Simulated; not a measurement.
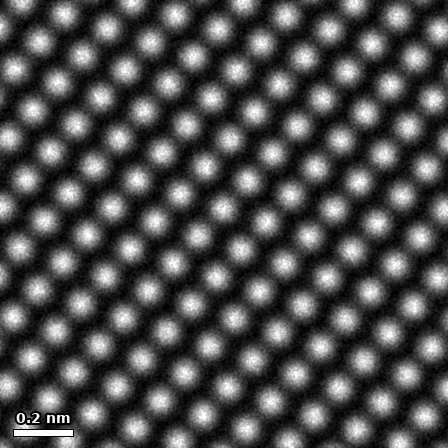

HAADF-like image of Ge (Fd-3m, No. 227) along [210]. Simulated incoherent Z contrast: every atom adds Z^1.7 spread by a probe of 0.74 Å full width; channelling and multiple scattering are left out. The probe carries 15 % of its weight in a tail 2.5 times as wide. Shot noise was added. Model: a calculation's starting geometry.

What can be read from this image?

The columns repeat on a centred rectangular net of 1.26 × 2.81 Å (plane group c2mm). All columns are alike (Ge). The shortest distance between visible columns is 1.26 Å in projection. Along the beam the structure repeats every 12.57 Å (by the cell; the image doesn't show it).

Cost: the LDA single point behind this (2 atoms in its input) took 20 s on 4 threads (processor not recorded). The program was a development build.
